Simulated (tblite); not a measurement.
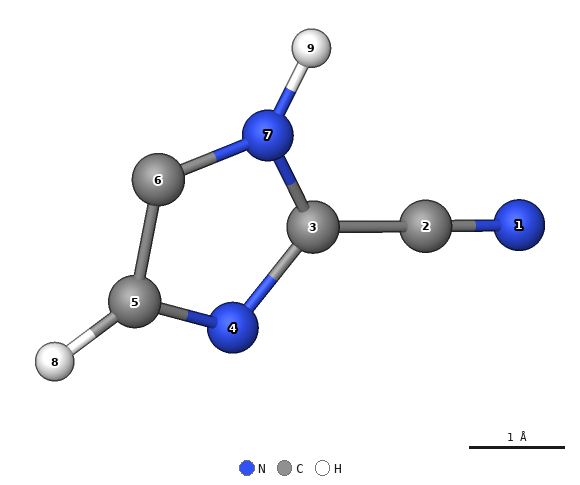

This is the input geometry for a relaxation of C₄H₂N₃ (multiplicity 2). Style: ball-and-stick. Shown at a tilt.

The calculation used GFN2-xTB geometry optimisation, gas phase (tblite 0.8.0).

```xyz
9

N     3.1358   -0.4399   -0.0242
C     1.9729   -0.2878   -0.0298
C     0.5562   -0.0914   -0.0053
N    -0.3049   -1.0917   -0.3155
C    -1.5791   -0.6157   -0.2078
C    -1.4393    0.7221    0.1464
N    -0.1278    1.0259    0.2660
H    -2.4973   -1.1539   -0.3859
H     0.2970    1.9384    0.5311
```

Q: Where does the relaxation end?

A: N1 moves most after the best rigid fit: 0.083 Å. By element the largest moves are N 0.083 Å, C 0.062 Å, H 0.050 Å. Some distances before and after: N7–H9 1.041 → 1.007 Å, C2–C3 1.430 → 1.399 Å, C3–N4 1.356 → 1.328 Å, N1–C2 1.173 → 1.147 Å. Among the angles between lasting bonds that change: N4–C5–H8 127.4° → 122.4°, C2–C3–N4 121.6° → 126.1°, C2–C3–N7 128.6° → 124.2°. After 23 geometry steps the energy has fallen by 4.03 kcal/mol. The run took 0.09 s on 1 thread of Arm Neoverse V1 (shared host).

Step by step:

| step | E − E(0), kcal/mol |
| --- | --- |
| 0 | 0.00 |
| 1 | 1.21 |
| 2 | -2.35 |
| 3 | -3.12 |
| 4 | -3.61 |
| 5 | -3.86 |
| 6 | -3.94 |
| 7 | -3.96 |
| 8 | -3.97 |
| 9 | -3.99 |
| 10 | -3.99 |
| 11 | -4.00 |
| 12 | -4.00 |
| 13 | -4.01 |
| 14 | -4.01 |
| 15 | -4.02 |
| 16 | -4.02 |
| 17 | -4.02 |
| 18 | -4.03 |
| 19 | -4.03 |
| 20 | -4.03 |
| 21 | -4.03 |
| 22 | -4.03 |
| 23 | -4.03 |

The structure at the end:

```xyz
9

N     3.0858   -0.3741   -0.0138
C     1.9414   -0.2929   -0.0250
C     0.5493   -0.1493   -0.0269
N    -0.3344   -1.0996   -0.3095
C    -1.5642   -0.5752   -0.2040
C    -1.4213    0.7360    0.1545
N    -0.1010    1.0108    0.2672
H    -2.4479   -1.1472   -0.3849
H     0.3059    1.8975    0.5175
```

After the run, drawn alike:

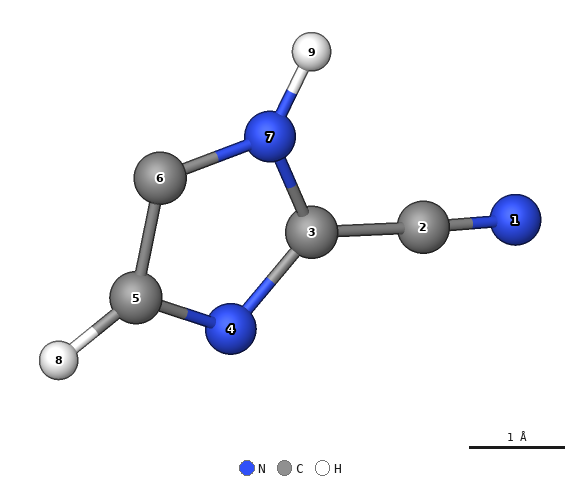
